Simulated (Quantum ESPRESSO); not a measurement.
# Bands of WSi₂N₄, 1 layer along high-symmetry lines

WSi₂N₄, 1 layer; a = 2.906 Å in the plane. The bands below were calculated in Quantum ESPRESSO with the PBE functional. Dots are the computed points. Zero is the top of the valence band.

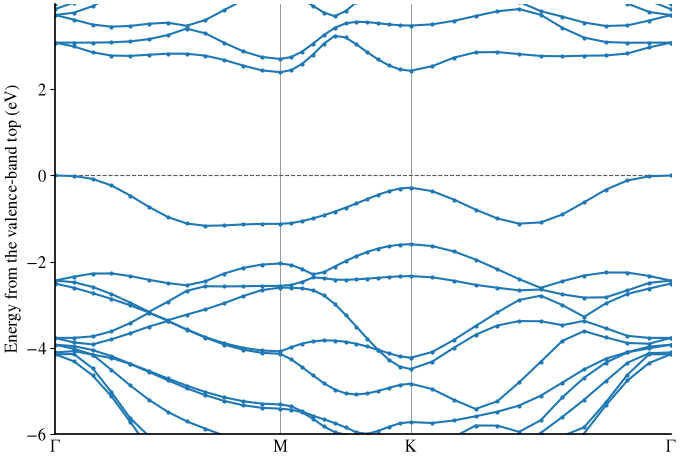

**Where on the path does the valence band peak?** At Γ.

**Where does the lowest empty state lie?** At M.

**Is the gap on this path direct, and how large is it?** Indirect, 2.39 eV; the smallest vertical gap is 2.71 eV.

PBE as a rule gives too small a gap, so the measured one is probably larger. Spin–orbit coupling is left out.

Wall times in the study that this comes from, which may hold more runs than are used here (Quantum ESPRESSO's pw.x, PBE, Si2WN4, 7 atoms, cutoff 40 Ry), all on 4 MPI ranks of Intel Xeon Platinum 8375C at 2.90GHz (Ice Lake), shared host:

| run | k-mesh | wall time |
| --- | --- | --- |
| SCF | 12×12×1 | 18 s |
| bands at fixed density | – | 17 s |

Each time is that of one step. Some steps read the files of earlier runs, which need not all be listed here.

[This study's Quantum ESPRESSO runs used version 7.5.]
